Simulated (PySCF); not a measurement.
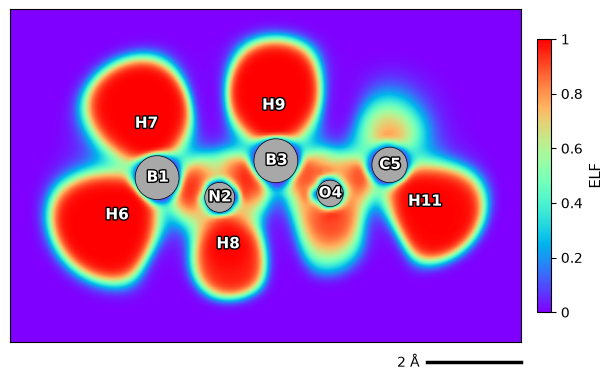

Figure. CH₇B₂NO (SMILES BNBOC). ELF on the plane of atoms N2, B1 and H7. Grey discs cover the atomic cores.

Geometry: GFN2-xTB.

The calculation used PBE0/pcSseg-1, SCF density, gas phase, non-relativistic in PySCF.

```xyz
12

B     2.5800    0.2043   -0.3370
N     1.3194   -0.3840   -0.2041
B     0.0498    0.2334    0.0144
O    -1.0028   -0.6030    0.0960
C    -2.3239   -0.1668    0.2966
H     3.5180   -0.4769   -0.5124
H     2.6685    1.3691   -0.2700
H     1.2655   -1.3926   -0.2671
H    -0.0412    1.4018    0.1157
H    -2.6979    0.3510   -0.5911
H    -2.9397   -1.0483    0.4818
H    -2.3945    0.5113    1.1512
```

**Describe what can be read from this map.**

The plane passes through B, N, O, C and H nuclei. B–O (1.35 Å): the ELF peaks at about 0.90 between the atoms (a polar covalent bond). B–N (1.40 Å): the ELF peaks at about 0.95 between the atoms, as expected for a short, strongly polar bond. C–O (1.41 Å): the ELF peaks at about 0.90 between the atoms: a shared but strongly polarised pair. N–H (1.01 Å): the ELF climbs to about 1 towards the hydrogen, as it does in any bond to H: an ordinary covalent bond to hydrogen. C–H (1.09 Å): the ELF climbs to about 1 towards the hydrogen: an ordinary covalent bond to hydrogen. The ELF also peaks beside O4, away from the bonds: lone-pair regions.

Time and hardware: the PBE0/pcSseg-1 NMR shielding run behind this (12 atoms in its input) took 20 s of wall time on one thread of Intel Xeon Platinum 8488C, with a peak memory of 0.53 GiB. The host was shared, so the time is rough.
